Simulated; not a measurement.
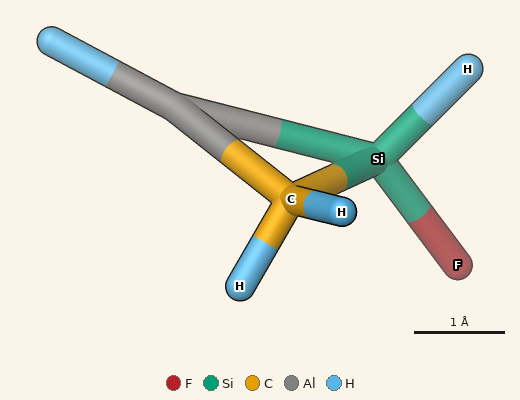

**Figure 1.** The structure as given in the input (stick view, seen at a tilt). Sticks mark near contacts. Bond lengths as drawn: Al–C 1.93 Å, Al–H 1.55 Å, Al–Si 2.42 Å, C–H 1.10 to 1.12 Å, C–Si 1.92 Å, F–Si 1.62 Å and H–Si 1.47 Å.

**Molecular dynamics, with input and output: CH₄AlFSi (part 1 of 2)**

CH₄AlFSi, SMILES F[SiH]1[CH2][AlH]1, computed with RKS B3LYP-D4/def2-SVP.

It belongs to a series of runs on one base structure; here: dynamics from the last frame of an earlier run.

**Input file**
```yaml
crystal:
  periodic: [false, false, false]
  atoms:
    - { symbol: F, position_ang: [-2.205777, 1.024785, 1.173824] }
    - { symbol: Si, position_ang: [-0.663779, 0.534761, 1.11893] }
    - { symbol: C, position_ang: [-0.046568, -0.155765, -0.561151] }
    - { symbol: Al, position_ang: [0.709587, -1.412532, 0.695207] }
    - { symbol: H, position_ang: [0.097663, 1.770809, 1.375216] }
    - { symbol: H, position_ang: [-0.708451, -0.873979, -1.11493] }
    - { symbol: H, position_ang: [0.111399, 0.560214, -1.381048] }
    - { symbol: H, position_ang: [1.668963, -2.595485, 0.981457] }
basis:
  gaussian: { orbitals: def2-SVP }
hamiltonian:
  xc: b3lyp
  dispersion: d4
md:
  timestep: 0.5
  n_steps: 150
  ensemble: nve_milne
  temperature: 200.0
  initial_velocities: maxwell_boltzmann
  seed: 823852
  masses: [{ species: H, mass: 3.016 }]
scf:
  lower_state_search: "off"
```

Launched with:
```bash
dft run input.yaml --threads 1 --pin off --max-ram 2048MiB --backend cpu --events-out ev --progress --plain --runs-dir out
```

**What the program printed**
```
Engine: dft, x86_64-unknown-linux-gnu
Functional definition: B3LYP
  parameter a0 = 0.2
  parameter ax = 0.72
  parameter ac = 0.81
  exchange = (1 - a0 - ax)*slater_x + ax*b88_x + a0*exact_x
  correlation = (1 - ac)*vwn_rpa_c + ac*lyp_c
these checks for a lower state are left out or cut short: stability, starts, cluster_reference, orbital_swaps, neighbouring_geometries, increment
856 factors; integrals over basis functions are off by at most 3.7e-4 eV
mean field evaluation 1: about -18278.0483 eV, gradient 6.0e1 eV
mean field evaluation 2: about -18260.8363 eV, gradient 9.2e1 eV
mean field evaluation 4: about -18286.6148 eV, gradient 3.7e0 eV
mean field evaluation 8: about -18286.6820 eV, gradient 3.7e-2 eV
mean field evaluation 16: about -18286.6820 eV, gradient 8.5e-6 eV
mean field -18286.68202629 eV, -672.0231693080 hartree, gradient 8.5e-6 eV, S^2 0.000000; 0 other end points of the search recorded, 0 dependent functions left out
the calculation of the forces begins
reference -18286.68227386 eV, -672.0231784058 hartree; 23, 23 occupied and 61, 61 virtual orbitals, 856 factors
md step     0: t =     0.00 fs  T =   200.0 K  F+E_penalty+E_count = -18286.93775454 eV  E_kin = 0.155112 eV  conserved = -18286.78264254 eV  (14 SCF iters)
these checks for a lower state are left out or cut short: stability, starts, cluster_reference, orbital_swaps, neighbouring_geometries, increment
856 factors; integrals over basis functions are off by at most 3.7e-4 eV
mean field -18286.67637790 eV, -672.0229617334 hartree, gradient 2.1e-6 eV, S^2 0.000000; 0 other end points of the search recorded, 0 dependent functions left out
the calculation of the forces begins
reference -18286.67662560 eV, -672.0229708363 hartree; 23, 23 occupied and 61, 61 virtual orbitals, 856 factors
md step     1: t =     0.50 fs  T =   192.8 K  F+E_penalty+E_count = -18286.93215452 eV  E_kin = 0.149517 eV  conserved = -18286.78263743 eV  (14 SCF iters)
[... from here on the SCF iterations and repeated set-up lines of each step are left out, up to the last step ...]
md step     2: t =     1.00 fs  T =   185.8 K  F+E_penalty+E_count = -18286.92674214 eV  E_kin = 0.144102 eV  conserved = -18286.78264017 eV  (15 SCF iters)
md step     3: t =     1.50 fs  T =   179.3 K  F+E_penalty+E_count = -18286.92166317 eV  E_kin = 0.139021 eV  conserved = -18286.78264208 eV  (15 SCF iters)
md step     4: t =     2.00 fs  T =   173.4 K  F+E_penalty+E_count = -18286.91711791 eV  E_kin = 0.134477 eV  conserved = -18286.78264048 eV  (15 SCF iters)
md step     5: t =     2.50 fs  T =   168.5 K  F+E_penalty+E_count = -18286.91334102 eV  E_kin = 0.130701 eV  conserved = -18286.78264020 eV  (14 SCF iters)
md step     6: t =     3.00 fs  T =   165.0 K  F+E_penalty+E_count = -18286.91057842 eV  E_kin = 0.127936 eV  conserved = -18286.78264200 eV  (15 SCF iters)
md step     7: t =     3.50 fs  T =   163.0 K  F+E_penalty+E_count = -18286.90906007 eV  E_kin = 0.126419 eV  conserved = -18286.78264069 eV  (15 SCF iters)
md step     8: t =     4.00 fs  T =   162.9 K  F+E_penalty+E_count = -18286.90897521 eV  E_kin = 0.126335 eV  conserved = -18286.78264051 eV  (15 SCF iters)
md step     9: t =     4.50 fs  T =   164.8 K  F+E_penalty+E_count = -18286.91044948 eV  E_kin = 0.127808 eV  conserved = -18286.78264163 eV  (15 SCF iters)
md step    10: t =     5.00 fs  T =   168.8 K  F+E_penalty+E_count = -18286.91352747 eV  E_kin = 0.130887 eV  conserved = -18286.78264087 eV  (15 SCF iters)
md step    11: t =     5.50 fs  T =   174.7 K  F+E_penalty+E_count = -18286.91816589 eV  E_kin = 0.135525 eV  conserved = -18286.78264077 eV  (15 SCF iters)
md step    12: t =     6.00 fs  T =   182.6 K  F+E_penalty+E_count = -18286.92423465 eV  E_kin = 0.141594 eV  conserved = -18286.78264108 eV  (15 SCF iters)
md step    13: t =     6.50 fs  T =   192.0 K  F+E_penalty+E_count = -18286.93152688 eV  E_kin = 0.148886 eV  conserved = -18286.78264093 eV  (15 SCF iters)
md step    14: t =     7.00 fs  T =   202.6 K  F+E_penalty+E_count = -18286.93977999 eV  E_kin = 0.157139 eV  conserved = -18286.78264095 eV  (14 SCF iters)
md step    15: t =     7.50 fs  T =   214.1 K  F+E_penalty+E_count = -18286.94870016 eV  E_kin = 0.166060 eV  conserved = -18286.78264055 eV  (14 SCF iters)
md step    16: t =     8.00 fs  T =   226.1 K  F+E_penalty+E_count = -18286.95799036 eV  E_kin = 0.175349 eV  conserved = -18286.78264153 eV  (14 SCF iters)
md step    17: t =     8.50 fs  T =   238.2 K  F+E_penalty+E_count = -18286.96737668 eV  E_kin = 0.184735 eV  conserved = -18286.78264166 eV  (15 SCF iters)
md step    18: t =     9.00 fs  T =   250.1 K  F+E_penalty+E_count = -18286.97663386 eV  E_kin = 0.193993 eV  conserved = -18286.78264093 eV  (15 SCF iters)
md step    19: t =     9.50 fs  T =   261.7 K  F+E_penalty+E_count = -18286.98559843 eV  E_kin = 0.202957 eV  conserved = -18286.78264181 eV  (15 SCF iters)
md step    20: t =    10.00 fs  T =   272.8 K  F+E_penalty+E_count = -18286.99417720 eV  E_kin = 0.211535 eV  conserved = -18286.78264202 eV  (15 SCF iters)
md step    21: t =    10.50 fs  T =   283.3 K  F+E_penalty+E_count = -18287.00234272 eV  E_kin = 0.219702 eV  conserved = -18286.78264104 eV  (15 SCF iters)
md step    22: t =    11.00 fs  T =   293.3 K  F+E_penalty+E_count = -18287.01012012 eV  E_kin = 0.227478 eV  conserved = -18286.78264203 eV  (15 SCF iters)
md step    23: t =    11.50 fs  T =   302.9 K  F+E_penalty+E_count = -18287.01756502 eV  E_kin = 0.234923 eV  conserved = -18286.78264219 eV  (15 SCF iters)
md step    24: t =    12.00 fs  T =   312.2 K  F+E_penalty+E_count = -18287.02473622 eV  E_kin = 0.242095 eV  conserved = -18286.78264123 eV  (15 SCF iters)
md step    25: t =    12.50 fs  T =   321.1 K  F+E_penalty+E_count = -18287.03166776 eV  E_kin = 0.249026 eV  conserved = -18286.78264175 eV  (15 SCF iters)
md step    26: t =    13.00 fs  T =   329.7 K  F+E_penalty+E_count = -18287.03834387 eV  E_kin = 0.255702 eV  conserved = -18286.78264178 eV  (15 SCF iters)
md step    27: t =    13.50 fs  T =   337.9 K  F+E_penalty+E_count = -18287.04468071 eV  E_kin = 0.262040 eV  conserved = -18286.78264090 eV  (15 SCF iters)
md step    28: t =    14.00 fs  T =   345.4 K  F+E_penalty+E_count = -18287.05052276 eV  E_kin = 0.267882 eV  conserved = -18286.78264099 eV  (15 SCF iters)
md step    29: t =    14.50 fs  T =   352.0 K  F+E_penalty+E_count = -18287.05564787 eV  E_kin = 0.273007 eV  conserved = -18286.78264091 eV  (14 SCF iters)
md step    30: t =    15.00 fs  T =   357.3 K  F+E_penalty+E_count = -18287.05978686 eV  E_kin = 0.277146 eV  conserved = -18286.78264072 eV  (14 SCF iters)
md step    31: t =    15.50 fs  T =   361.0 K  F+E_penalty+E_count = -18287.06265274 eV  E_kin = 0.280012 eV  conserved = -18286.78264052 eV  (14 SCF iters)
md step    32: t =    16.00 fs  T =   362.8 K  F+E_penalty+E_count = -18287.06397520 eV  E_kin = 0.281335 eV  conserved = -18286.78264042 eV  (20 SCF iters)
md step    33: t =    16.50 fs  T =   362.2 K  F+E_penalty+E_count = -18287.06353532 eV  E_kin = 0.280895 eV  conserved = -18286.78264042 eV  (20 SCF iters)
md step    34: t =    17.00 fs  T =   359.2 K  F+E_penalty+E_count = -18287.06119756 eV  E_kin = 0.278558 eV  conserved = -18286.78263954 eV  (20 SCF iters)
md step    35: t =    17.50 fs  T =   353.7 K  F+E_penalty+E_count = -18287.05693482 eV  E_kin = 0.274295 eV  conserved = -18286.78263952 eV  (20 SCF iters)
md step    36: t =    18.00 fs  T =   345.8 K  F+E_penalty+E_count = -18287.05083950 eV  E_kin = 0.268200 eV  conserved = -18286.78263987 eV  (20 SCF iters)
md step    37: t =    18.50 fs  T =   335.9 K  F+E_penalty+E_count = -18287.04312766 eV  E_kin = 0.260488 eV  conserved = -18286.78263956 eV  (14 SCF iters)
md step    38: t =    19.00 fs  T =   324.3 K  F+E_penalty+E_count = -18287.03412869 eV  E_kin = 0.251489 eV  conserved = -18286.78263956 eV  (15 SCF iters)
md step    39: t =    19.50 fs  T =   311.6 K  F+E_penalty+E_count = -18287.02426583 eV  E_kin = 0.241626 eV  conserved = -18286.78264001 eV  (14 SCF iters)
md step    40: t =    20.00 fs  T =   298.3 K  F+E_penalty+E_count = -18287.01402709 eV  E_kin = 0.231387 eV  conserved = -18286.78264002 eV  (15 SCF iters)
md step    41: t =    20.50 fs  T =   285.3 K  F+E_penalty+E_count = -18287.00393060 eV  E_kin = 0.221290 eV  conserved = -18286.78264014 eV  (15 SCF iters)
md step    42: t =    21.00 fs  T =   273.2 K  F+E_penalty+E_count = -18286.99448897 eV  E_kin = 0.211849 eV  conserved = -18286.78264040 eV  (15 SCF iters)
md step    43: t =    21.50 fs  T =   262.4 K  F+E_penalty+E_count = -18286.98617263 eV  E_kin = 0.203532 eV  conserved = -18286.78264033 eV  (15 SCF iters)
md step    44: t =    22.00 fs  T =   253.7 K  F+E_penalty+E_count = -18286.97937849 eV  E_kin = 0.196738 eV  conserved = -18286.78264038 eV  (15 SCF iters)
md step    45: t =    22.50 fs  T =   247.3 K  F+E_penalty+E_count = -18286.97440548 eV  E_kin = 0.191765 eV  conserved = -18286.78264042 eV  (15 SCF iters)
md step    46: t =    23.00 fs  T =   243.4 K  F+E_penalty+E_count = -18286.97143897 eV  E_kin = 0.188799 eV  conserved = -18286.78264044 eV  (15 SCF iters)
md step    47: t =    23.50 fs  T =   242.3 K  F+E_penalty+E_count = -18286.97054545 eV  E_kin = 0.187905 eV  conserved = -18286.78264041 eV  (15 SCF iters)
md step    48: t =    24.00 fs  T =   243.7 K  F+E_penalty+E_count = -18286.97167693 eV  E_kin = 0.189037 eV  conserved = -18286.78264031 eV  (16 SCF iters)
md step    49: t =    24.50 fs  T =   247.6 K  F+E_penalty+E_count = -18286.97468452 eV  E_kin = 0.192044 eV  conserved = -18286.78264035 eV  (16 SCF iters)
md step    50: t =    25.00 fs  T =   253.6 K  F+E_penalty+E_count = -18286.97933903 eV  E_kin = 0.196699 eV  conserved = -18286.78264024 eV  (16 SCF iters)
md step    51: t =    25.50 fs  T =   261.4 K  F+E_penalty+E_count = -18286.98535639 eV  E_kin = 0.202716 eV  conserved = -18286.78264021 eV  (16 SCF iters)
md step    52: t =    26.00 fs  T =   270.5 K  F+E_penalty+E_count = -18286.99242523 eV  E_kin = 0.209785 eV  conserved = -18286.78264017 eV  (16 SCF iters)
md step    53: t =    26.50 fs  T =   280.6 K  F+E_penalty+E_count = -18287.00023294 eV  E_kin = 0.217593 eV  conserved = -18286.78264003 eV  (16 SCF iters)
md step    54: t =    27.00 fs  T =   291.2 K  F+E_penalty+E_count = -18287.00848810 eV  E_kin = 0.225848 eV  conserved = -18286.78264030 eV  (16 SCF iters)
md step    55: t =    27.50 fs  T =   302.1 K  F+E_penalty+E_count = -18287.01693643 eV  E_kin = 0.234296 eV  conserved = -18286.78263997 eV  (15 SCF iters)
md step    56: t =    28.00 fs  T =   313.0 K  F+E_penalty+E_count = -18287.02536666 eV  E_kin = 0.242727 eV  conserved = -18286.78263990 eV  (15 SCF iters)
md step    57: t =    28.50 fs  T =   323.6 K  F+E_penalty+E_count = -18287.03360822 eV  E_kin = 0.250968 eV  conserved = -18286.78264064 eV  (15 SCF iters)
md step    58: t =    29.00 fs  T =   333.8 K  F+E_penalty+E_count = -18287.04152027 eV  E_kin = 0.258880 eV  conserved = -18286.78263985 eV  (15 SCF iters)
md step    59: t =    29.50 fs  T =   343.4 K  F+E_penalty+E_count = -18287.04897304 eV  E_kin = 0.266333 eV  conserved = -18286.78263978 eV  (15 SCF iters)
md step    60: t =    30.00 fs  T =   352.2 K  F+E_penalty+E_count = -18287.05582911 eV  E_kin = 0.273188 eV  conserved = -18286.78264101 eV  (15 SCF iters)
md step    61: t =    30.50 fs  T =   360.1 K  F+E_penalty+E_count = -18287.06192730 eV  E_kin = 0.279288 eV  conserved = -18286.78263945 eV  (20 SCF iters)
md step    62: t =    31.00 fs  T =   366.7 K  F+E_penalty+E_count = -18287.06707430 eV  E_kin = 0.284435 eV  conserved = -18286.78263946 eV  (20 SCF iters)
md step    63: t =    31.50 fs  T =   371.9 K  F+E_penalty+E_count = -18287.07104671 eV  E_kin = 0.288406 eV  conserved = -18286.78264108 eV  (20 SCF iters)
md step    64: t =    32.00 fs  T =   375.2 K  F+E_penalty+E_count = -18287.07360775 eV  E_kin = 0.290968 eV  conserved = -18286.78263926 eV  (20 SCF iters)
md step    65: t =    32.50 fs  T =   376.4 K  F+E_penalty+E_count = -18287.07453217 eV  E_kin = 0.291892 eV  conserved = -18286.78263973 eV  (20 SCF iters)
md step    66: t =    33.00 fs  T =   375.2 K  F+E_penalty+E_count = -18287.07363688 eV  E_kin = 0.290995 eV  conserved = -18286.78264157 eV  (20 SCF iters)
md step    67: t =    33.50 fs  T =   371.6 K  F+E_penalty+E_count = -18287.07081603 eV  E_kin = 0.288176 eV  conserved = -18286.78263953 eV  (20 SCF iters)
md step    68: t =    34.00 fs  T =   365.4 K  F+E_penalty+E_count = -18287.06606636 eV  E_kin = 0.283427 eV  conserved = -18286.78263964 eV  (20 SCF iters)
md step    69: t =    34.50 fs  T =   357.0 K  F+E_penalty+E_count = -18287.05950441 eV  E_kin = 0.276863 eV  conserved = -18286.78264149 eV  (20 SCF iters)
md step    70: t =    35.00 fs  T =   346.5 K  F+E_penalty+E_count = -18287.05136907 eV  E_kin = 0.268729 eV  conserved = -18286.78263981 eV  (20 SCF iters)
md step    71: t =    35.50 fs  T =   334.4 K  F+E_penalty+E_count = -18287.04201214 eV  E_kin = 0.259372 eV  conserved = -18286.78264033 eV  (20 SCF iters)
md step    72: t =    36.00 fs  T =   321.4 K  F+E_penalty+E_count = -18287.03187239 eV  E_kin = 0.249231 eV  conserved = -18286.78264167 eV  (15 SCF iters)
md step    73: t =    36.50 fs  T =   307.9 K  F+E_penalty+E_count = -18287.02144303 eV  E_kin = 0.238802 eV  conserved = -18286.78264091 eV  (15 SCF iters)
md step    74: t =    37.00 fs  T =   294.7 K  F+E_penalty+E_count = -18287.01123157 eV  E_kin = 0.228590 eV  conserved = -18286.78264109 eV  (15 SCF iters)
md step    75: t =    37.50 fs  T =   282.5 K  F+E_penalty+E_count = -18287.00172090 eV  E_kin = 0.219079 eV  conserved = -18286.78264168 eV  (14 SCF iters)
md step    76: t =    38.00 fs  T =   271.7 K  F+E_penalty+E_count = -18286.99333113 eV  E_kin = 0.210690 eV  conserved = -18286.78264148 eV  (14 SCF iters)
md step    77: t =    38.50 fs  T =   262.7 K  F+E_penalty+E_count = -18286.98639299 eV  E_kin = 0.203751 eV  conserved = -18286.78264159 eV  (14 SCF iters)
md step    78: t =    39.00 fs  T =   255.9 K  F+E_penalty+E_count = -18286.98112777 eV  E_kin = 0.198487 eV  conserved = -18286.78264127 eV  (14 SCF iters)
md step    79: t =    39.50 fs  T =   251.4 K  F+E_penalty+E_count = -18286.97763842 eV  E_kin = 0.194996 eV  conserved = -18286.78264195 eV  (14 SCF iters)
md step    80: t =    40.00 fs  T =   249.2 K  F+E_penalty+E_count = -18286.97591368 eV  E_kin = 0.193272 eV  conserved = -18286.78264181 eV  (15 SCF iters)
md step    81: t =    40.50 fs  T =   249.1 K  F+E_penalty+E_count = -18286.97583766 eV  E_kin = 0.193197 eV  conserved = -18286.78264048 eV  (15 SCF iters)
md step    82: t =    41.00 fs  T =   250.9 K  F+E_penalty+E_count = -18286.97720679 eV  E_kin = 0.194565 eV  conserved = -18286.78264202 eV  (15 SCF iters)
md step    83: t =    41.50 fs  T =   254.2 K  F+E_penalty+E_count = -18286.97975354 eV  E_kin = 0.197112 eV  conserved = -18286.78264176 eV  (15 SCF iters)
md step    84: t =    42.00 fs  T =   258.6 K  F+E_penalty+E_count = -18286.98316944 eV  E_kin = 0.200530 eV  conserved = -18286.78263920 eV  (15 SCF iters)
md step    85: t =    42.50 fs  T =   263.7 K  F+E_penalty+E_count = -18286.98713239 eV  E_kin = 0.204491 eV  conserved = -18286.78264156 eV  (15 SCF iters)
md step    86: t =    43.00 fs  T =   269.1 K  F+E_penalty+E_count = -18286.99132920 eV  E_kin = 0.208688 eV  conserved = -18286.78264126 eV  (15 SCF iters)
md step    87: t =    43.50 fs  T =   274.4 K  F+E_penalty+E_count = -18286.99548079 eV  E_kin = 0.212842 eV  conserved = -18286.78263889 eV  (15 SCF iters)
md step    88: t =    44.00 fs  T =   279.4 K  F+E_penalty+E_count = -18286.99936128 eV  E_kin = 0.216720 eV  conserved = -18286.78264153 eV  (15 SCF iters)
md step    89: t =    44.50 fs  T =   283.9 K  F+E_penalty+E_count = -18287.00281375 eV  E_kin = 0.220172 eV  conserved = -18286.78264131 eV  (15 SCF iters)
md step    90: t =    45.00 fs  T =   287.7 K  F+E_penalty+E_count = -18287.00575856 eV  E_kin = 0.223120 eV  conserved = -18286.78263903 eV  (15 SCF iters)
md step    91: t =    45.50 fs  T =   290.8 K  F+E_penalty+E_count = -18287.00819346 eV  E_kin = 0.225552 eV  conserved = -18286.78264168 eV  (15 SCF iters)
md step    92: t =    46.00 fs  T =   293.4 K  F+E_penalty+E_count = -18287.01018428 eV  E_kin = 0.227543 eV  conserved = -18286.78264167 eV  (15 SCF iters)
md step    93: t =    46.50 fs  T =   295.5 K  F+E_penalty+E_count = -18287.01184541 eV  E_kin = 0.229206 eV  conserved = -18286.78263957 eV  (15 SCF iters)
md step    94: t =    47.00 fs  T =   297.4 K  F+E_penalty+E_count = -18287.01331409 eV  E_kin = 0.230672 eV  conserved = -18286.78264181 eV  (15 SCF iters)
md step    95: t =    47.50 fs  T =   299.2 K  F+E_penalty+E_count = -18287.01471797 eV  E_kin = 0.232076 eV  conserved = -18286.78264184 eV  (15 SCF iters)
md step    96: t =    48.00 fs  T =   301.1 K  F+E_penalty+E_count = -18287.01614561 eV  E_kin = 0.233506 eV  conserved = -18286.78264005 eV  (15 SCF iters)
md step    97: t =    48.50 fs  T =   303.0 K  F+E_penalty+E_count = -18287.01762387 eV  E_kin = 0.234982 eV  conserved = -18286.78264156 eV  (15 SCF iters)
md step    98: t =    49.00 fs  T =   304.9 K  F+E_penalty+E_count = -18287.01910318 eV  E_kin = 0.236461 eV  conserved = -18286.78264190 eV  (15 SCF iters)
md step    99: t =    49.50 fs  T =   306.6 K  F+E_penalty+E_count = -18287.02045994 eV  E_kin = 0.237819 eV  conserved = -18286.78264070 eV  (15 SCF iters)
md step   100: t =    50.00 fs  T =   308.0 K  F+E_penalty+E_count = -18287.02151404 eV  E_kin = 0.238873 eV  conserved = -18286.78264128 eV  (15 SCF iters)
md step   101: t =    50.50 fs  T =   308.7 K  F+E_penalty+E_count = -18287.02205303 eV  E_kin = 0.239412 eV  conserved = -18286.78264123 eV  (15 SCF iters)
md step   102: t =    51.00 fs  T =   308.5 K  F+E_penalty+E_count = -18287.02186777 eV  E_kin = 0.239227 eV  conserved = -18286.78264054 eV  (14 SCF iters)
md step   103: t =    51.50 fs  T =   307.1 K  F+E_penalty+E_count = -18287.02078474 eV  E_kin = 0.238145 eV  conserved = -18286.78264011 eV  (14 SCF iters)
md step   104: t =    52.00 fs  T =   304.4 K  F+E_penalty+E_count = -18287.01869392 eV  E_kin = 0.236054 eV  conserved = -18286.78264042 eV  (14 SCF iters)
md step   105: t =    52.50 fs  T =   300.3 K  F+E_penalty+E_count = -18287.01556560 eV  E_kin = 0.232925 eV  conserved = -18286.78264048 eV  (14 SCF iters)
md step   106: t =    53.00 fs  T =   295.0 K  F+E_penalty+E_count = -18287.01145618 eV  E_kin = 0.228816 eV  conserved = -18286.78263995 eV  (14 SCF iters)
md step   107: t =    53.50 fs  T =   288.6 K  F+E_penalty+E_count = -18287.00650039 eV  E_kin = 0.223860 eV  conserved = -18286.78264037 eV  (14 SCF iters)
md step   108: t =    54.00 fs  T =   281.4 K  F+E_penalty+E_count = -18287.00089391 eV  E_kin = 0.218253 eV  conserved = -18286.78264066 eV  (14 SCF iters)
md step   109: t =    54.50 fs  T =   273.6 K  F+E_penalty+E_count = -18286.99486890 eV  E_kin = 0.212229 eV  conserved = -18286.78263999 eV  (14 SCF iters)
md step   110: t =    55.00 fs  T =   265.6 K  F+E_penalty+E_count = -18286.98866690 eV  E_kin = 0.206027 eV  conserved = -18286.78264038 eV  (14 SCF iters)
md step   111: t =    55.50 fs  T =   257.7 K  F+E_penalty+E_count = -18286.98251319 eV  E_kin = 0.199872 eV  conserved = -18286.78264079 eV  (15 SCF iters)
md step   112: t =    56.00 fs  T =   250.1 K  F+E_penalty+E_count = -18286.97659607 eV  E_kin = 0.193956 eV  conserved = -18286.78264019 eV  (15 SCF iters)
```

Run time: a run of the B3LYP-D4/def2-SVP dynamics calculation behind this (8 atoms in its input) took 6.3 min of wall time on one thread of Intel Xeon Platinum 8259CL (Skylake/Cascade Lake), with a peak memory of 0.18 GiB. The host was shared, so the time is rough. The program was a development build.
